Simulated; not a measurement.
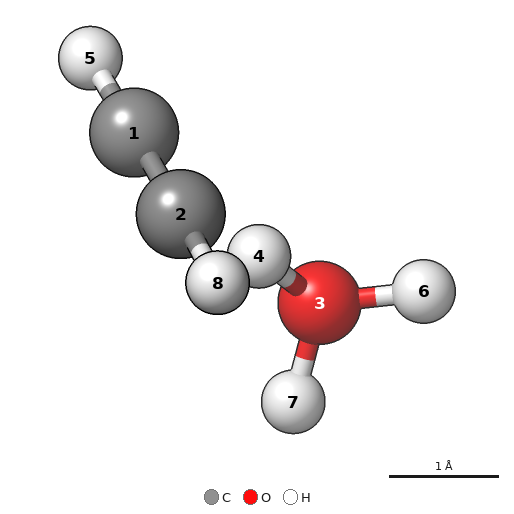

State: charge +1, singlet. The geometry was computed by an optimisation with PBE0-D4/def2-TZVP. No frequency run is at hand to confirm it as a minimum.

List the bonds and their lengths.

| bond | length (Å) |
| --- | --- |
| C1–C2 | 1.203 |
| C1–H5 | 1.071 |
| C2–H8 | 1.071 |
| O3–H4 | 1.071 |
| O3–H6 | 0.972 |
| O3–H7 | 0.972 |

Run time: the PBE0-D4/def2-TZVP run behind this (8 atoms in its input) took 12 s on 2 threads of Arm Neoverse V1. The host was shared, so the time is rough. The program was a development build.
